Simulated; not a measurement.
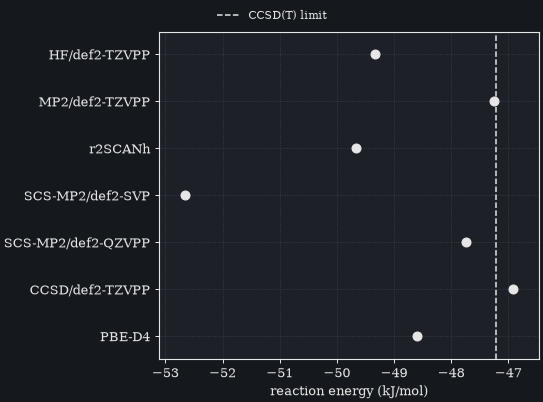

Electronic reaction energy of C₂H₆GeOS (C[O][Ge][S]C) [singlet] + CH₄AlF (F[CH2][AlH2]) → CH₃FGeS (C[S][Ge][F]) [singlet] + C₂H₇AlO (CO[CH2][AlH2]) (SMILES in brackets) at several levels (functionals in def2-TZVPP unless a basis is named), isolated molecules at PBE0-D4 triple-zeta geometries, minima by their frequencies, no zero-point or thermal terms. The line is frozen-core CCSD(T) at the basis limit (MP2 extrapolated from triple and quadruple zeta, plus CCSD(T) less MP2 in a smaller set). No dispersion term is added to r2SCANh. The distance of MP2/def2-TZVPP, SCS-MP2/def2-SVP, SCS-MP2/def2-QZVPP and CCSD/def2-TZVPP to the limit includes basis error.

What range do the values span, the line included?

Answer. From −52.7 kJ/mol (SCS-MP2/def2-SVP) to −46.9 kJ/mol (CCSD/def2-TZVPP).

What do zero-point energy and temperature add?

Answer. Zero-point change 1.0 kJ/mol; at 298.15 K and 1 bar the CCSD(T) limit plus thermal terms gives an enthalpy of reaction of −47.4 and a free energy of −44.7 kJ/mol (harmonic PBE0-D4 modes, ideal gas).

Note: no scalar relativity up to krypton; outer-core shells are correlated without core-valence functions, which makes the correlated values less sure; one conformer of each flexible molecule.
